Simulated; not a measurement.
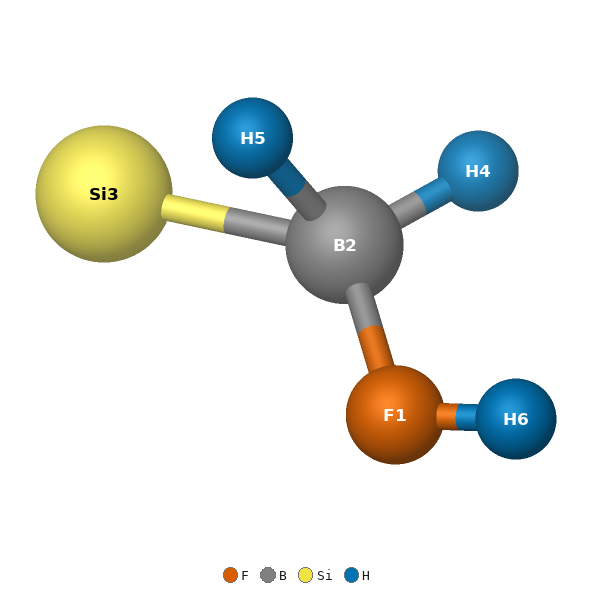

Numbered structure. The species has charge +1 and is a spin singlet. The geometry was computed by an optimisation with PBE0-D4/def2-TZVP. No frequency run is at hand to confirm it as a minimum.

**What is the geometry at F1?**

F1 has 2 neighbours (B2 at 1.58, H6 at 0.94 Å); the arrangement is bent.

**Which bond is the longest?**

B2–Si3, 1.928 Å.

Time and hardware: the PBE0-D4/def2-TZVP run behind this (6 atoms in its input) took 13 s on 2 threads of Arm Neoverse V1. The host was shared with other jobs. The program was a development build.
